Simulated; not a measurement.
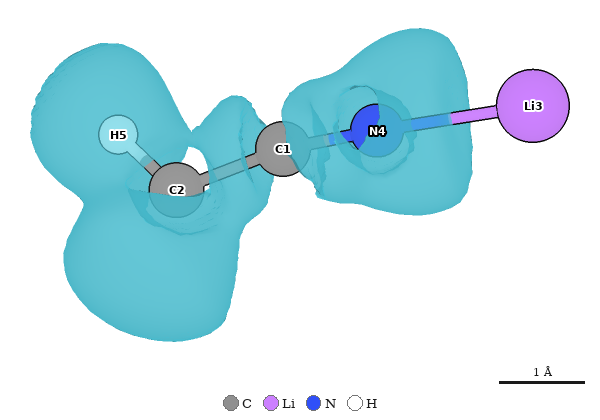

Figure. C$_{2}$HLiN (SMILES [Li][N]=C=[CH+]) (charge +1). Isosurface of the ELF at 0.75 (cyan), seen at a tilt. Only the valence region is drawn (cores and ρ < 0.01 e/Å³ removed).

Geometry: PBE0-D3(BJ)/pcseg-1.

The calculation used an electronic-structure code, isolated molecule in a Gaussian basis; Kohn-Sham density functional theory, functional PBE0.

```xyz
5

C    -0.1441   -0.0694    0.3587
C    -0.0150    1.2981    0.3695
Li   -0.9097   -3.0491   -0.1396
N    -0.4133   -1.2006    0.1907
H     0.7312    1.7094    1.0645
```

**Where are the electrons localised?**

The surface consists of one region on N in which the atom's valence shell and bonds are merged and one joined region spread over several atoms (C, H), in which their bonds and any lone pairs are merged.

Values along some short contacts:
C–N (1.17 Å): the ELF peaks at about 0.85 between the atoms (a multiple bond). C–C (1.37 Å): the ELF peaks at about 0.95 between the atoms (localised, covalent bonding).

Run time: the run behind this (5 atoms in its input) took 7.5 s of wall time on one thread of AMD EPYC (Zen 3). Launch command: `dft run input.yaml --threads 1 --pin off --max-ram 2610MiB --events-out events.jsonl --progress --plain --runs-dir runs`. The host was shared, so the time is rough. The program was a development build.
